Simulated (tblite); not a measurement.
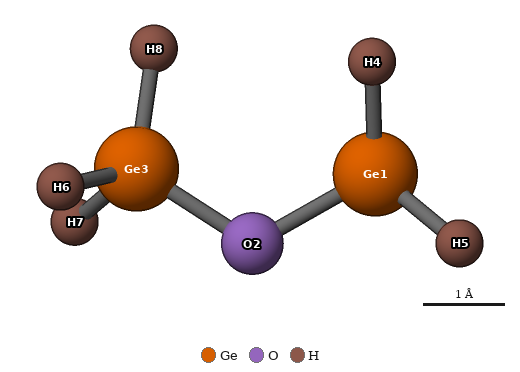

Fig. 1: The structure as given in the input (ball-and-stick view, seen at a tilt; atoms are numbered from 1 in the order of the input). Sticks mark near contacts.

**Ge$_{2}$H$_{5}$O: geometry relaxation**

The run: geometry relaxation of Ge$_{2}$H$_{5}$O, multiplicity 2, SMILES [GeH2][O][GeH3]. Method and program: GFN2-xTB geometry optimisation, gas phase (tblite 0.8.0).

It belongs to a series of runs on one base structure; here: X = H replaced by OGeH3.

**Log**
```
step      E/eV     max force
  0    -284.10518    2.012
  1    -284.22111    1.592
  2    -284.39322    0.697
  3    -284.41446    0.635
  4    -284.45446    0.429
  5    -284.46144    0.340
  6    -284.47843    0.336
  7    -284.48299    0.313
  8    -284.49191    0.243
  9    -284.49541    0.184
 10    -284.49888    0.170
 11    -284.50225    0.219
 12    -284.50948    0.273
 13    -284.51796    0.290
 14    -284.52381    0.223
 15    -284.52614    0.133
 16    -284.52776    0.126
 17    -284.53001    0.207
 18    -284.53411    0.262
 19    -284.53948    0.275
 20    -284.54426    0.249
 21    -284.54788    0.181
 22    -284.55154    0.216
 23    -284.55515    0.226
 24    -284.55885    0.189
 25    -284.56271    0.227
 26    -284.56679    0.217
 27    -284.57077    0.234
 28    -284.57330    0.166
 29    -284.57421    0.068
 30    -284.57463    0.059
 31    -284.57522    0.080
 32    -284.57589    0.095
 33    -284.57640    0.064
 34    -284.57661    0.028
 35    -284.57671    0.039
 36    -284.57683    0.062
 37    -284.57712    0.082
 38    -284.57757    0.074
 39    -284.57794    0.040
 40    -284.57812    0.034
 41    -284.57822    0.037
 42    -284.57837    0.051
 43    -284.57862    0.056
 44    -284.57901    0.081
 45    -284.57938    0.080
 46    -284.57990    0.066
 47    -284.58036    0.060
 48    -284.58120    0.068
 49    -284.58158    0.073
 50    -284.58197    0.041
 51    -284.58212    0.032
 52    -284.58220    0.030
 53    -284.58228    0.026
 54    -284.58238    0.022
 55    -284.58247    0.019
 56    -284.58252    0.011
 57    -284.58254    0.007
```

**Trajectory as extended XYZ (Å, eV, eV/Å), 26 of the 58 frames kept, from step=0 to step=57**
```
8
Properties=species:S:1:pos:R:3:forces:R:3 step=0 energy=-284.10518
Ge    1.6934   -0.2628   -0.3344    0.7520  -0.9100  -1.6290
O     0.1931   -0.8590    0.3731   -0.1180   0.4240   0.3880
Ge   -1.2658    0.0126    0.0073   -1.6370  -0.1120   0.2660
H     1.8134    1.2740   -0.4139   -0.1370   0.5590   0.5060
H     2.8810   -0.8089    0.5102   -0.0640   0.0720   0.5680
H    -1.9082    0.4760    1.3544    0.4730  -0.0800  -0.4770
H    -2.2953   -1.0216   -0.5631    0.5970   0.3930   0.1100
H    -1.1024    1.1992   -0.9582    0.1320  -0.3450   0.2680
8
Properties=species:S:1:pos:R:3:forces:R:3 step=2 energy=-284.39322
Ge    1.7341   -0.3203   -0.4401   -0.1610  -0.1710  -0.3420
O     0.1853   -0.8210    0.3917    0.0070   0.6350  -0.2870
Ge   -1.3562    0.0063    0.0231    0.6220   0.2020  -0.0920
H     1.8037    1.3048   -0.3800   -0.0770  -0.1320   0.1580
H     2.8764   -0.8049    0.5495   -0.1180  -0.0100   0.2510
H    -1.8789    0.4720    1.3268   -0.0170   0.1310   0.2830
H    -2.2598   -0.9999   -0.5583   -0.1840  -0.3320  -0.2390
H    -1.0955    1.1724   -0.9371   -0.0720  -0.3230   0.2680
8
Properties=species:S:1:pos:R:3:forces:R:3 step=5 energy=-284.46144
Ge    1.7349   -0.3489   -0.4968    0.0640   0.1350   0.1020
O     0.1926   -0.7524    0.3684    0.2510   0.1630  -0.1610
Ge   -1.3424    0.0116    0.0250   -0.1850  -0.1750   0.1240
H     1.7933    1.2969   -0.3577   -0.0330  -0.2350  -0.0400
H     2.8587   -0.8053    0.5823   -0.2210  -0.0380   0.0200
H    -1.8699    0.4821    1.3430    0.0450   0.0040   0.0580
H    -2.2594   -1.0184   -0.5757    0.1050  -0.0040   0.0040
H    -1.0989    1.1437   -0.9131   -0.0280   0.1510  -0.1060
8
Properties=species:S:1:pos:R:3:forces:R:3 step=7 energy=-284.48299
Ge    1.7428   -0.3452   -0.5086    0.2880   0.1210   0.0170
O     0.2190   -0.7074    0.3421   -0.0890  -0.0640   0.0540
Ge   -1.3490    0.0004    0.0361   -0.0460   0.1720  -0.0820
H     1.7860    1.2684   -0.3536    0.0210  -0.0790  -0.0750
H     2.8277   -0.8098    0.5976   -0.1940  -0.0410  -0.0070
H    -1.8623    0.4867    1.3577    0.0540  -0.0640   0.0160
H    -2.2503   -1.0295   -0.5834    0.0950  -0.0450   0.0450
H    -1.1049    1.1457   -0.9126   -0.1300   0.0010   0.0310
8
Properties=species:S:1:pos:R:3:forces:R:3 step=9 energy=-284.49541
Ge    1.7707   -0.3316   -0.5103    0.0090  -0.0860  -0.0220
O     0.2281   -0.6874    0.3299   -0.1040  -0.0220  -0.0150
Ge   -1.3565    0.0060    0.0368    0.1470   0.0940  -0.0590
H     1.7843    1.2447   -0.3590    0.0740   0.1350  -0.0450
H     2.7920   -0.8166    0.6055   -0.0760  -0.0450   0.0750
H    -1.8532    0.4833    1.3676    0.0350  -0.0670  -0.0020
H    -2.2360   -1.0393   -0.5832    0.0610  -0.0400   0.0500
H    -1.1204    1.1502   -0.9118   -0.1460   0.0320   0.0170
8
Properties=species:S:1:pos:R:3:forces:R:3 step=11 energy=-284.50225
Ge    1.7859   -0.3317   -0.5136   -0.2010  -0.0860   0.0060
O     0.2245   -0.6809    0.3239    0.1030   0.0120  -0.0980
Ge   -1.3515    0.0163    0.0323    0.0090  -0.1100   0.0480
H     1.7897    1.2446   -0.3654    0.0910   0.1240  -0.0420
H     2.7688   -0.8236    0.6155   -0.0040  -0.0570   0.1260
H    -1.8455    0.4758    1.3712    0.0320  -0.0500  -0.0220
H    -2.2231   -1.0463   -0.5783    0.0680   0.0190   0.0580
H    -1.1397    1.1553   -0.9103   -0.0990   0.1480  -0.0760
8
Properties=species:S:1:pos:R:3:forces:R:3 step=14 energy=-284.52381
Ge    1.8114   -0.3427   -0.5282   -0.1060   0.0550   0.0430
O     0.2387   -0.6416    0.2746    0.1390   0.0110  -0.0820
Ge   -1.3355    0.0356    0.0248   -0.2100  -0.0750   0.0090
H     1.8278    1.2561   -0.3984    0.1270  -0.0100  -0.0510
H     2.6699   -0.8636    0.6836    0.1080  -0.0290   0.0820
H    -1.8070    0.4389    1.3870    0.0170   0.0110   0.0040
H    -2.1598   -1.0745   -0.5517   -0.0480   0.0110  -0.0190
H    -1.2365    1.2013   -0.9162   -0.0270   0.0260   0.0140
8
Properties=species:S:1:pos:R:3:forces:R:3 step=16 energy=-284.52776
Ge    1.8067   -0.3421   -0.5266    0.0920   0.0360   0.0250
O     0.2450   -0.6380    0.2655   -0.1180   0.0340  -0.0270
Ge   -1.3424    0.0332    0.0245   -0.0380   0.0210  -0.0220
H     1.8394    1.2589   -0.4045    0.1150  -0.0050  -0.0410
H     2.6681   -0.8689    0.6944    0.0710   0.0010   0.0190
H    -1.8029    0.4358    1.3884    0.0050   0.0110   0.0300
H    -2.1575   -1.0769   -0.5502   -0.0910  -0.0490  -0.0470
H    -1.2474    1.2074   -0.9161   -0.0360  -0.0480   0.0640
8
Properties=species:S:1:pos:R:3:forces:R:3 step=18 energy=-284.53411
Ge    1.8083   -0.3366   -0.5201    0.2240  -0.0740   0.0280
O     0.2425   -0.6300    0.2488   -0.2520   0.0730   0.0000
Ge   -1.3606    0.0300    0.0222    0.1300   0.0300  -0.0030
H     1.8717    1.2629   -0.4188    0.0850   0.0270  -0.0020
H     2.6768   -0.8762    0.7125   -0.0090   0.0550  -0.0610
H    -1.7967    0.4329    1.3935   -0.0220  -0.0060   0.0310
H    -2.1660   -1.0849   -0.5536   -0.0990  -0.0510  -0.0400
H    -1.2670    1.2113   -0.9090   -0.0560  -0.0540   0.0470
8
Properties=species:S:1:pos:R:3:forces:R:3 step=21 energy=-284.54788
Ge    1.8536   -0.3370   -0.5087    0.0460  -0.1600   0.0710
O     0.2270   -0.5716    0.1779    0.0980   0.0610  -0.0390
Ge   -1.3945    0.0305    0.0151    0.0450  -0.0480   0.0380
H     1.9795    1.2713   -0.4666    0.0590  -0.0160   0.0660
H     2.6476   -0.9036    0.7824   -0.0560   0.1280  -0.1110
H    -1.7659    0.4096    1.4187   -0.0680  -0.0540  -0.0500
H    -2.1708   -1.1222   -0.5567   -0.0430   0.1080   0.0490
H    -1.3673    1.2325   -0.8866   -0.0800  -0.0190  -0.0240
8
Properties=species:S:1:pos:R:3:forces:R:3 step=23 energy=-284.55515
Ge    1.8858   -0.3520   -0.5041   -0.1100   0.0200  -0.0300
O     0.2312   -0.5283    0.1390    0.2240  -0.0240  -0.0170
Ge   -1.3995    0.0294    0.0161   -0.0740   0.0050  -0.0180
H     2.0265    1.2659   -0.4794    0.0820  -0.1060   0.0560
H     2.6139   -0.9056    0.8066    0.0180   0.0770   0.0060
H    -1.7557    0.3938    1.4296   -0.0560  -0.0700  -0.0630
H    -2.1705   -1.1332   -0.5541   -0.0070   0.1320   0.0780
H    -1.4228    1.2394   -0.8782   -0.0770  -0.0340  -0.0120
8
Properties=species:S:1:pos:R:3:forces:R:3 step=25 energy=-284.56271
Ge    1.9187   -0.3690   -0.5004   -0.0960   0.1620  -0.1260
O     0.2476   -0.4731    0.0853   -0.0290  -0.0390   0.0250
Ge   -1.4112    0.0276    0.0157    0.0460   0.0760  -0.0410
H     2.1005    1.2528   -0.4939    0.0900  -0.1600   0.0400
H     2.5771   -0.9030    0.8419    0.0700   0.0300   0.0820
H    -1.7466    0.3681    1.4397   -0.0320  -0.0730  -0.0460
H    -2.1744   -1.1395   -0.5463    0.0030   0.0570   0.0610
H    -1.5026    1.2455   -0.8666   -0.0520  -0.0540   0.0060
8
Properties=species:S:1:pos:R:3:forces:R:3 step=27 energy=-284.57077
Ge    1.9417   -0.3767   -0.4979    0.0080   0.1130  -0.1020
O     0.2578   -0.4245    0.0324   -0.2290   0.0040   0.0460
Ge   -1.4221    0.0282    0.0119    0.1010   0.0650  -0.0090
H     2.1960    1.2309   -0.5062    0.0490  -0.1170   0.0310
H     2.5605   -0.8918    0.8791    0.0450   0.0200   0.0400
H    -1.7452    0.3354    1.4436    0.0020  -0.0480   0.0000
H    -2.1906   -1.1370   -0.5343    0.0240  -0.0400   0.0180
H    -1.5891    1.2450   -0.8530   -0.0020   0.0030  -0.0240
8
Properties=species:S:1:pos:R:3:forces:R:3 step=30 energy=-284.57463
Ge    1.9428   -0.3707   -0.5018   -0.0300  -0.0460   0.0140
O     0.2489   -0.4182    0.0256    0.0080   0.0220   0.0090
Ge   -1.4218    0.0330    0.0093   -0.0510   0.0070   0.0000
H     2.2264    1.2158   -0.5049    0.0210  -0.0060   0.0260
H     2.5655   -0.8829    0.8863    0.0030   0.0310  -0.0420
H    -1.7480    0.3220    1.4418    0.0060  -0.0100   0.0330
H    -2.1949   -1.1343   -0.5276    0.0310  -0.0410  -0.0010
H    -1.6099    1.2449   -0.8533    0.0130   0.0430  -0.0390
8
Properties=species:S:1:pos:R:3:forces:R:3 step=32 energy=-284.57589
Ge    1.9377   -0.3727   -0.5048   -0.0630  -0.0350   0.0350
O     0.2429   -0.4176    0.0319    0.0940   0.0160  -0.0040
Ge   -1.4251    0.0361    0.0093   -0.0620   0.0120  -0.0190
H     2.2265    1.2098   -0.4976    0.0150   0.0100   0.0070
H     2.5694   -0.8762    0.8789    0.0010   0.0060  -0.0310
H    -1.7487    0.3198    1.4443   -0.0060   0.0030   0.0140
H    -2.1901   -1.1385   -0.5268    0.0200  -0.0130  -0.0010
H    -1.6037    1.2488   -0.8598    0.0010   0.0010   0.0000
8
Properties=species:S:1:pos:R:3:forces:R:3 step=34 energy=-284.57661
Ge    1.9360   -0.3777   -0.5046   -0.0210   0.0060   0.0150
O     0.2433   -0.4056    0.0258    0.0080   0.0220   0.0100
Ge   -1.4315    0.0381    0.0085   -0.0050   0.0040  -0.0040
H     2.2431    1.2032   -0.4951    0.0060   0.0000  -0.0110
H     2.5686   -0.8706    0.8794    0.0000  -0.0200  -0.0100
H    -1.7483    0.3140    1.4486   -0.0060   0.0060  -0.0180
H    -2.1885   -1.1438   -0.5258    0.0230   0.0020  -0.0010
H    -1.6136    1.2518   -0.8614   -0.0050  -0.0200   0.0190
8
Properties=species:S:1:pos:R:3:forces:R:3 step=36 energy=-284.57683
Ge    1.9379   -0.3794   -0.5031    0.0090   0.0120   0.0030
O     0.2452   -0.3943    0.0174   -0.0520   0.0270   0.0190
Ge   -1.4344    0.0386    0.0078    0.0230  -0.0090   0.0110
H     2.2567    1.2009   -0.4986    0.0040  -0.0070  -0.0090
H     2.5635   -0.8723    0.8853   -0.0010  -0.0180  -0.0100
H    -1.7464    0.3104    1.4501   -0.0050   0.0040  -0.0230
H    -2.1867   -1.1468   -0.5252    0.0250   0.0010  -0.0010
H    -1.6268    1.2523   -0.8584   -0.0040  -0.0110   0.0100
8
Properties=species:S:1:pos:R:3:forces:R:3 step=39 energy=-284.57794
Ge    1.9450   -0.3860   -0.4989    0.0220   0.0010  -0.0190
O     0.2464   -0.3275   -0.0134   -0.0240   0.0140   0.0260
Ge   -1.4440    0.0434    0.0066    0.0220  -0.0300   0.0160
H     2.3147    1.1822   -0.5122    0.0050  -0.0030   0.0000
H     2.5305   -0.8849    0.9059    0.0050  -0.0090  -0.0070
H    -1.7379    0.2938    1.4542   -0.0240   0.0110   0.0100
H    -2.1592   -1.1660   -0.5215    0.0060   0.0000  -0.0080
H    -1.6864    1.2543   -0.8454   -0.0120   0.0170  -0.0190
8
Properties=species:S:1:pos:R:3:forces:R:3 step=41 energy=-284.57822
Ge    1.9471   -0.3898   -0.4990    0.0000   0.0010  -0.0120
O     0.2463   -0.2940   -0.0237    0.0310   0.0000   0.0210
Ge   -1.4475    0.0447    0.0072   -0.0020  -0.0020   0.0020
H     2.3396    1.1705   -0.5153    0.0080   0.0070  -0.0040
H     2.5161   -0.8892    0.9114    0.0090  -0.0150  -0.0020
H    -1.7367    0.2873    1.4568   -0.0290   0.0100   0.0160
H    -2.1444   -1.1751   -0.5205   -0.0020  -0.0020  -0.0090
H    -1.7115    1.2550   -0.8414   -0.0150   0.0010  -0.0110
8
Properties=species:S:1:pos:R:3:forces:R:3 step=43 energy=-284.57862
Ge    1.9483   -0.3949   -0.4998   -0.0090   0.0060  -0.0010
O     0.2485   -0.2442   -0.0341    0.0520  -0.0120   0.0160
Ge   -1.4525    0.0449    0.0090   -0.0190   0.0480  -0.0070
H     2.3776    1.1545   -0.5202    0.0070   0.0100  -0.0090
H     2.5007   -0.8975    0.9168    0.0100  -0.0200  -0.0020
H    -1.7409    0.2807    1.4608   -0.0270  -0.0020   0.0050
H    -2.1248   -1.1876   -0.5215   -0.0030  -0.0060  -0.0030
H    -1.7479    1.2535   -0.8355   -0.0110  -0.0240   0.0020
8
Properties=species:S:1:pos:R:3:forces:R:3 step=46 energy=-284.57990
Ge    1.9343   -0.3992   -0.5031    0.0610  -0.0040  -0.0040
O     0.2569   -0.1371   -0.0199   -0.0200  -0.0040   0.0230
Ge   -1.4591    0.0490    0.0154   -0.0430   0.0500   0.0020
H     2.4504    1.1221   -0.5306   -0.0020   0.0120  -0.0100
H     2.4845   -0.9305    0.9063    0.0030  -0.0190  -0.0070
H    -1.7755    0.2779    1.4634   -0.0090  -0.0320  -0.0050
H    -2.0669   -1.2130   -0.5284    0.0080   0.0030   0.0230
H    -1.8156    1.2404   -0.8276    0.0020  -0.0060  -0.0220
8
Properties=species:S:1:pos:R:3:forces:R:3 step=48 energy=-284.58120
Ge    1.9268   -0.3915   -0.5065    0.0390  -0.0200  -0.0090
O     0.2563   -0.1664    0.0268   -0.0220   0.0280   0.0150
Ge   -1.4579    0.0573    0.0168    0.0060  -0.0490   0.0420
H     2.4283    1.1345   -0.5295   -0.0020   0.0160   0.0020
H     2.5077   -0.9424    0.8809    0.0050  -0.0050  -0.0090
H    -1.8009    0.2858    1.4575   -0.0070  -0.0040  -0.0010
H    -2.0579   -1.2052   -0.5278   -0.0250  -0.0180   0.0030
H    -1.7934    1.2373   -0.8428    0.0070   0.0520  -0.0440
8
Properties=species:S:1:pos:R:3:forces:R:3 step=50 energy=-284.58197
Ge    1.9199   -0.3854   -0.5107   -0.0240   0.0100  -0.0010
O     0.2540   -0.2149    0.0765    0.0100   0.0260  -0.0020
Ge   -1.4553    0.0569    0.0215    0.0310  -0.0250   0.0100
H     2.3846    1.1543   -0.5216   -0.0010  -0.0010   0.0020
H     2.5439   -0.9453    0.8504    0.0030  -0.0060   0.0040
H    -1.8245    0.3024    1.4538   -0.0010  -0.0020  -0.0250
H    -2.0684   -1.1949   -0.5327   -0.0330  -0.0220   0.0100
H    -1.7452    1.2363   -0.8618    0.0150   0.0200   0.0020
8
Properties=species:S:1:pos:R:3:forces:R:3 step=52 energy=-284.58220
Ge    1.9189   -0.3850   -0.5108   -0.0040   0.0070  -0.0010
O     0.2540   -0.2179    0.0763    0.0130   0.0100   0.0080
Ge   -1.4539    0.0533    0.0225   -0.0030   0.0110  -0.0210
H     2.3790    1.1555   -0.5199    0.0010   0.0020  -0.0010
H     2.5478   -0.9433    0.8497   -0.0010  -0.0070   0.0000
H    -1.8240    0.3052    1.4532   -0.0010  -0.0110  -0.0170
H    -2.0753   -1.1945   -0.5343   -0.0170  -0.0140   0.0200
H    -1.7376    1.2360   -0.8612    0.0110   0.0020   0.0110
8
Properties=species:S:1:pos:R:3:forces:R:3 step=55 energy=-284.58247
Ge    1.9149   -0.3815   -0.5115    0.0180  -0.0050   0.0000
O     0.2548   -0.2266    0.0904   -0.0110   0.0050   0.0050
Ge   -1.4520    0.0524    0.0208   -0.0050  -0.0110  -0.0120
H     2.3685    1.1606   -0.5178    0.0020   0.0060   0.0010
H     2.5584   -0.9452    0.8415   -0.0080   0.0000  -0.0080
H    -1.8306    0.3077    1.4472   -0.0030  -0.0030   0.0060
H    -2.0828   -1.1941   -0.5315    0.0020   0.0030   0.0130
H    -1.7222    1.2362   -0.8637    0.0050   0.0060  -0.0040
8
Properties=species:S:1:pos:R:3:forces:R:3 step=57 energy=-284.58254
Ge    1.9150   -0.3820   -0.5117    0.0010   0.0030  -0.0020
O     0.2557   -0.2144    0.0921   -0.0050   0.0000  -0.0050
Ge   -1.4530    0.0532    0.0199    0.0000  -0.0050   0.0010
H     2.3762    1.1576   -0.5189    0.0030   0.0030   0.0020
H     2.5544   -0.9490    0.8402   -0.0030  -0.0020  -0.0010
H    -1.8335    0.3052    1.4465   -0.0030   0.0000   0.0050
H    -2.0770   -1.1980   -0.5291    0.0020   0.0040   0.0040
H    -1.7287    1.2368   -0.8635    0.0050  -0.0030  -0.0040
```

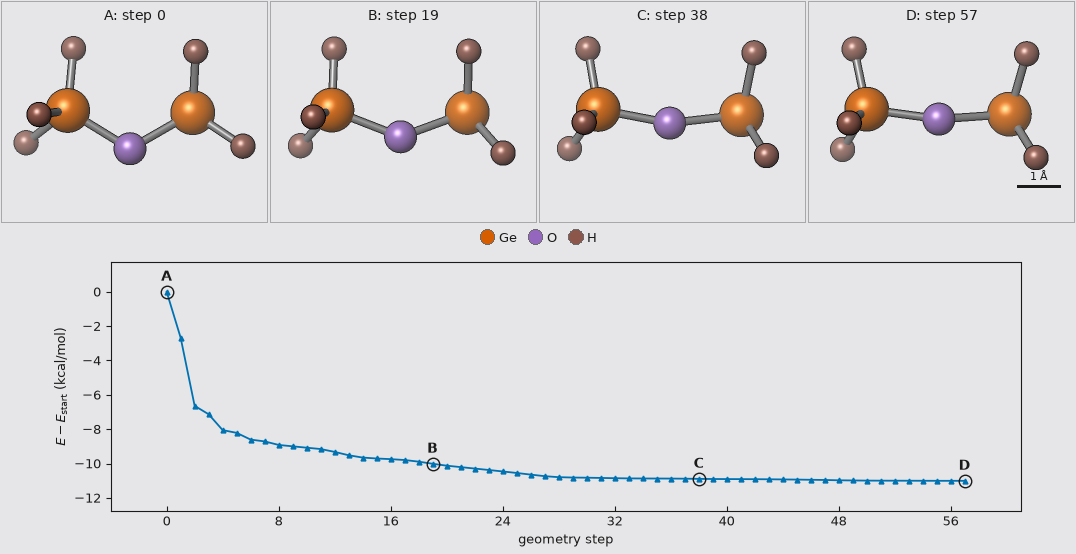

Fig. 2: Frames of the relaxation (ball-and-stick view, seen on its broad side) above the curves, on which the letters mark them (steps are counted from 0).

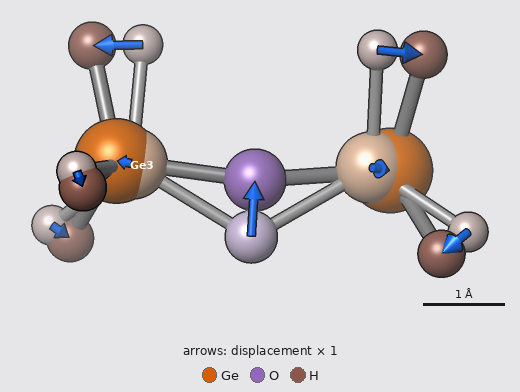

Fig. 3: Start (faint) and end (solid) with the displacements as blue arrows, at true length (ball-and-stick view, seen on its broad side). The two geometries are laid on each other by the best rigid fit. After 57 geometry steps the energy has fallen by 11.0 kcal/mol. Largest force component: 1.6 eV/Å at the start, 0.005 eV/Å at the end. O2 moves most after the best rigid fit: 0.71 Å. By element the largest moves are O 0.71 Å, H 0.63 Å, Ge 0.31 Å. Among the contacts that change: Ge3–H6 1.563 → 1.498 Å, Ge3–H7 1.567 → 1.502 Å, Ge1–H4 1.544 → 1.607 Å, Ge1–H5 1.556 → 1.599 Å. Among the angles that change: Ge1–O2–Ge3 117.4° → 157.5°, O2–Ge1–H4 115.1° → 100.3°, O2–Ge1–H5 108.2° → 96.9°. (Atoms are counted from 1 in the order of the input.)

This output came from the following input.

**The input**
```
{"job": {"kind": "relax", "xc": "GFN2-xTB", "basis": "xTB"}, "charge": 0, "multiplicity": 2}
Ge     1.693400    -0.262800    -0.334400
O      0.193100    -0.859000     0.373100
Ge    -1.265800     0.012600     0.007300
H      1.813400     1.274000    -0.413900
H      2.881000    -0.808900     0.510200
H     -1.908200     0.476000     1.354400
H     -2.295300    -1.021600    -0.563100
H     -1.102400     1.199200    -0.958200
```

The first line tells a small driver script what to run in tblite; the rest is the geometry in Å.

Command:
```bash
OMP_NUM_THREADS=1 python <driver script> task.json out
```

**Key numbers**

```tsv
quantity	value
outcome	converged
total energy	−284.5825 eV
hardware	1 CPU thread, shared host
peak memory	0.17 GiB
```

Timing: the GFN2-xTB geometry optimisation behind this (8 atoms in its input) took 0.16 s on one thread of Arm Neoverse V2. The machine was shared, so the time is rough.
